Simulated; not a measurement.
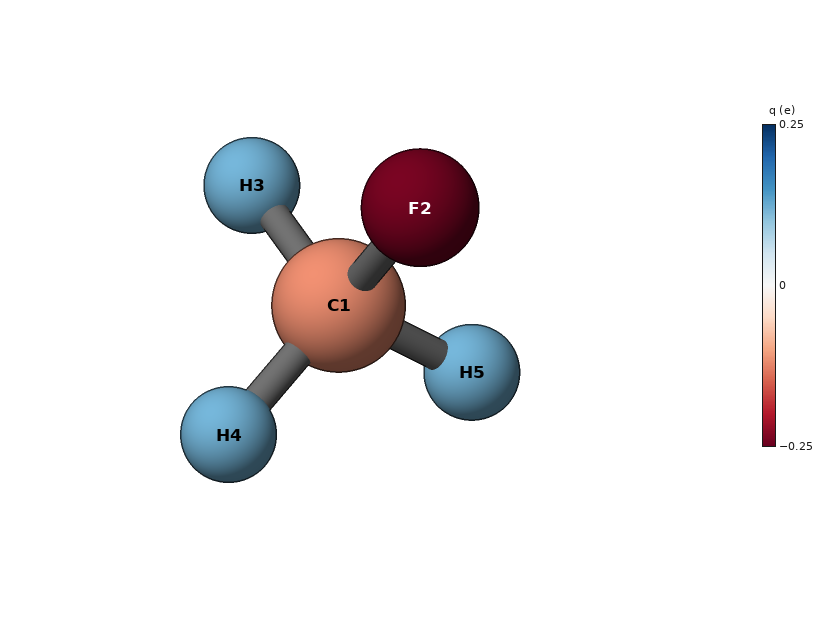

Atoms are coloured by their Mulliken charges. The computed structure is the end point of a PBE0-D4/def2-TZVP optimisation. No frequency run is at hand to confirm it as a minimum. Method: RKS PBE0-D4/def2-TZVP.

Give the Mulliken charges atom by atom.

```json
{"atom": "C1", "value (e)": "−0.12"}
{"atom": "F2", "value (e)": "−0.24"}
{"atom": "H3", "value (e)": "0.12"}
{"atom": "H4", "value (e)": "0.12"}
{"atom": "H5", "value (e)": "0.12"}
```

Mulliken values depend strongly on the basis set and can even reverse the polarity of a bond.

Timing: the PBE0-D4/def2-TZVP relaxation behind this (5 atoms in its input) took 1.4 s of wall time on 2 threads of AMD EPYC 9R45. The host was shared, so the time is rough. The program was a development build.
